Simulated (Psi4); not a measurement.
**Optimise calculation of BCl₂F**

- system: BCl₂F, SMILES FB(Cl)Cl
- method: mPWPW/6-31G, RKS (Psi4 1.11)

The run did not end well. The geometry: force field.

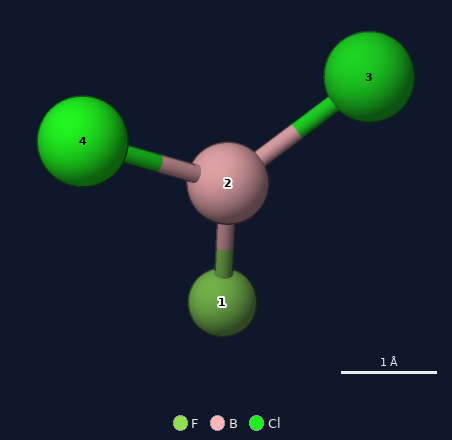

The structure as given in the input (ball-and-stick view, seen at an oblique angle; atoms are numbered from 1 in the order of the input).

### Input (bcl2f.dat)
```
memory 1600 mb

molecule {
  F      0.157400    -1.319300    -0.864500
  B     -0.003400    -0.092300    -0.058500
  Cl    -1.666700     0.406300     0.622100
  Cl     1.568200     0.945000     0.280600
}

set globals {
  geom_maxiter 60
  diis false
  dynamic_level 2
  maxiter 100
}

E, wfn = opt("mpwpw/6-31G", return_wfn=True)
print_variables()
```

Machine: 1 thread of INTEL XEON PLATINUM @ 2.30GHz (Emerald Rapids), 24 GiB of memory available, shared host.

Launch command:
```bash
psi4 -n 1 bcl2f.dat bcl2f.out
```

### Log
```
Psi4 1.11 release

gradient() will perform analytic gradient computation.

   => Loading Basis Set <=

    Name: 6-31G
    Role: ORBITAL
    Keyword: BASIS

         ---------------------------------------------------------
                                   SCF
                              RKS Reference
                        1 Threads,   1525 MiB Core
         ---------------------------------------------------------

  ==> Geometry <==

    Molecular point group: c1
    Full point group: C1

    Geometry (in Angstrom), charge = 0, multiplicity = 1:

       Center              X                  Y                   Z               Mass
    ------------   -----------------  -----------------  -----------------  -----------------
         F            0.162317834150    -1.531142220953    -1.009561377551    18.998403162730
         B            0.001517834150    -0.304142220953    -0.203561377551    11.009305360000
         CL          -1.661782165850     0.194457779047     0.477038622449    34.968852682000
         CL           1.573117834150     0.733157779047     0.135538622449    34.968852682000

  Running in c1 symmetry.

  Rotational constants: A =      0.19242  B =      0.08868  C =      0.06070 [cm^-1]
  Rotational constants: A =   5768.58125  B =   2658.57822  C =   1819.86640 [MHz]
  Nuclear repulsion =  165.766810294740594

  Charge       = 0
  Multiplicity = 1
  Electrons    = 48
  Nalpha       = 24
  Nbeta        = 24

  ==> Algorithm <==

  SCF Algorithm Type is DF.
  DIIS disabled.
  MOM disabled.
  Fractional occupation disabled.
  Guess Type is SAD.
  Energy threshold   = 1.00e-08
  Density threshold  = 1.00e-08
  Integral threshold = 1.00e-12

  ==> Primary Basis <==

  Basis Set: 6-31G
    Blend: 6-31G
    Number of shells: 24
    Number of basis functions: 44
    Number of Cartesian functions: 44
    Spherical Harmonics?: false
    Max angular momentum: 1

  ==> DFT Potential <==

   => LibXC <=

    Version 7.1.2

   => Composite Functional: MPWPW <=

    mPWPW GGA Exchange-Correlation Functional

    Deriv               =              1
    GGA                 =           TRUE
    Meta                =          FALSE

    Exchange Hybrid     =          FALSE
    MP2 Hybrid          =          FALSE

   => Exchange Functionals <=

    1.0000   XC_GGA_X_MPW91

   => Correlation Functionals <=

    1.0000    XC_GGA_C_PW91

   => LibXC Density Thresholds  <==

    XC_GGA_C_PW91:  1.00E-12
    XC_GGA_X_MPW91:  1.00E-15

   => Molecular Quadrature <=

    Radial Scheme          =       TREUTLER
    Pruning Scheme         =           NONE
    Nuclear Scheme         =       TREUTLER

    Blocking Scheme        =         OCTREE
    BS radius alpha        =              1
    Pruning alpha          =              1
    Radial Points          =             75
    Spherical Points       =            302
    Total Points           =          83738
    Total Blocks           =            708
    Max Points             =            256
    Max Functions          =             42
    Weights Tolerance      =       1.00E-15

   => Loading Basis Set <=

    Name: (6-31G AUX)
    Role: JKFIT
    Keyword: DF_BASIS_SCF

  ==> Integral Setup <==

  DFHelper Memory: AOs need 0.008 GiB; user supplied 1.036 GiB.
  SCF_SUBTYPE=INCORE selected. In-core MEM_DF algorithm will be used.
  Using in-core AOs.

  ==> MemDFJK: Density-Fitted J/K Matrices <==

    J tasked:                   Yes
    K tasked:                    No
    wK tasked:                   No
    Memory [MiB]:              1060
    Algorithm:                 Core
    Schwarz Cutoff:           1E-12
    Mask sparsity (%):       4.4421
    Fitting Condition:        1E-10

   => Auxiliary Basis Set <=

  Basis Set: (6-31G AUX)
    Blend: CC-PVDZ-JKFIT
    Number of shells: 120
    Number of basis functions: 422
    Number of Cartesian functions: 422
    Spherical Harmonics?: false
    Max angular momentum: 3

  Cached 100.0% of DFT collocation blocks in 0.082 [GiB].

  Minimum eigenvalue in the overlap matrix is 1.8761443266E-02.
  Reciprocal condition number of the overlap matrix is 5.3507046167E-03.
    Using symmetric orthogonalization.

  ==> Pre-Iterations <==

  SCF Guess: Superposition of Atomic Densities via on-the-fly atomic UHF (no occupation information).

   -------------------------
    Irrep   Nso     Nmo
   -------------------------
     A         44      44
   -------------------------
    Total      44      44
   -------------------------

  ==> Iterations <==

                           Total Energy        Delta E     RMS |[F,P]|

   @DF-RKS iter SAD: -1044.77741784022578   -1.04478e+03   0.00000e+00
   @DF-RKS iter   1: -1045.06769201025577   -2.90274e-01   8.67861e-03 ADIIS
   @DF-RKS iter   2: -1044.80120396037978    2.66488e-01   2.06320e-02 ADIIS
   @DF-RKS iter   3: -1045.11535990268203   -3.14156e-01   4.36831e-03 ADIIS
   @DF-RKS iter   4: -1045.12652593280245   -1.11660e-02   2.42000e-03 ADIIS
   @DF-RKS iter   5: -1045.12973454517032   -3.20861e-03   2.34104e-03 ADIIS
   @DF-RKS iter   6: -1045.13245529512915   -2.72075e-03   1.63935e-03 ADIIS
   @DF-RKS iter   7: -1045.13411832778752   -1.66303e-03   6.10885e-04 ADIIS
   @DF-RKS iter   8: -1045.13395609697091    1.62231e-04   7.06890e-04 ADIIS
   @DF-RKS iter   9: -1045.13460541017730   -6.49313e-04   1.95939e-04 ADIIS
[... 81 lines of further cycles ...]
   @DF-RKS iter  91: -1045.13465588658028    8.58222e-08   1.19564e-05
   @DF-RKS iter  92: -1045.13465532912528    5.57455e-07   3.05465e-05
   @DF-RKS iter  93: -1045.13465168937842    3.63975e-06   7.81452e-05
   @DF-RKS iter  94: -1045.13462813112164    2.35583e-05   1.99159e-04 ADIIS
   @DF-RKS iter  95: -1045.13465402434326   -2.58932e-05   5.30463e-05
   @DF-RKS iter  96: -1045.13464321999618    1.08043e-05   1.35249e-04 ADIIS
   @DF-RKS iter  97: -1045.13464990267948   -6.68268e-06   9.33739e-05
   @DF-RKS iter  98: -1045.13461653634408    3.33663e-05   2.37747e-04 ADIIS
   @DF-RKS iter  99: -1045.13464202695650   -2.54906e-05   1.41453e-04 ADIIS
   @DF-RKS iter 100: -1045.13465359032284   -1.15634e-05   5.85430e-05

PsiException: Could not converge SCF iterations in 100 iterations.

  Failed to converge.

psi4.driver.p4util.exceptions.SCFConvergenceError: Could not converge SCF iterations in 100 iterations.

Printing out the relevant lines from the Psithon --> Python processed input file:
    core.IO.set_default_namespace("")
    core.set_global_option("GEOM_MAXITER", 60)
    core.set_global_option("DIIS", "false")
    core.set_global_option("DYNAMIC_LEVEL", 2)
    core.set_global_option("MAXITER", 100)
--> E, wfn = opt("mpwpw/6-31G", return_wfn=True)
    print_variables()

!-------------------------------------------------------!
!                                                       !
!  Could not converge SCF iterations in 100 iterations. !
!                                                       !
!-------------------------------------------------------!

    Psi4 run time: 0:00:11.20
```

### What the run reported

```json
{"quantity": "outcome", "value": "not converged"}
{"quantity": "wall time", "value": "12 s"}
{"quantity": "peak memory", "value": "0.3 GiB"}
```

### Diagnosis

Settings chosen away from the usual ones: diis set to false; dynamic_level set to 2. The run did not converge: “Could not converge SCF iterations in 100 iterations.” Its last values are not results.
